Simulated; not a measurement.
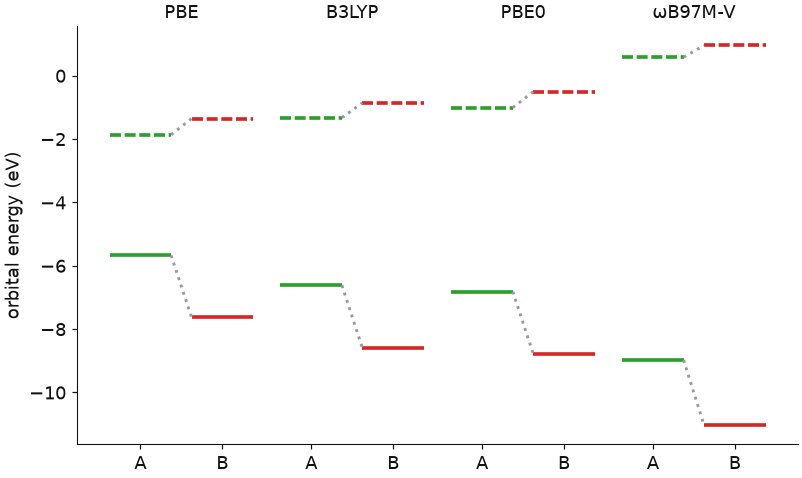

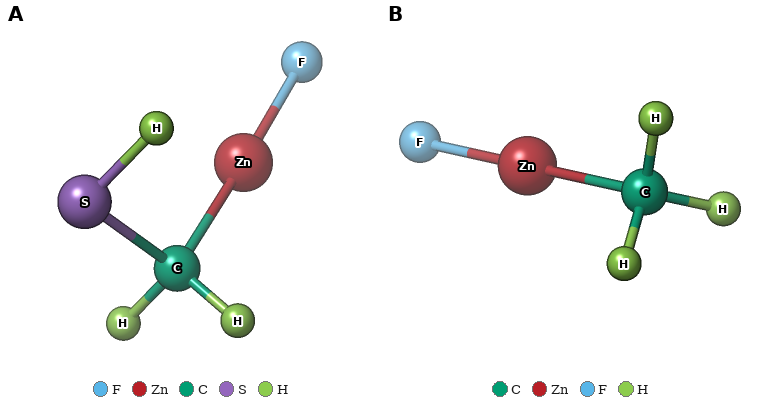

One change: A, CH₃FSZn (SMILES [F][Zn][CH2]S), becomes B, CH₃FZn (SMILES [CH3][Zn][F]). SH on C is replaced by H. HOMO (solid) and LUMO (dashed) computed in def2-TZVPP at PBE0-D4/def2-TZVP geometries, both minima by their frequencies, gas phase. Empty levels above zero depend strongly on the basis.

What does the change do to HOMO and LUMO?

PBE: the HOMO falls by 1.95 eV, the LUMO rises by 0.51 eV, and the separation goes from 3.81 to 6.27 eV. B3LYP: the HOMO falls by 1.99 eV, the LUMO rises by 0.47 eV, and the separation goes from 5.29 to 7.75 eV. PBE0: the HOMO falls by 1.97 eV, the LUMO rises by 0.50 eV, and the separation goes from 5.81 to 8.27 eV. ωB97M-V: the HOMO falls by 2.06 eV, the LUMO rises by 0.37 eV, and the separation goes from 9.56 to 12.00 eV.

Do the functionals agree on the effect?

They agree on the direction for both levels; the HOMO shift lies between −2.06 and −1.95 eV and the LUMO shift between 0.37 and 0.51 eV, while the separations themselves differ by up to 5.8 eV between functionals.

Known limits of this run: one conformer of each flexible molecule.
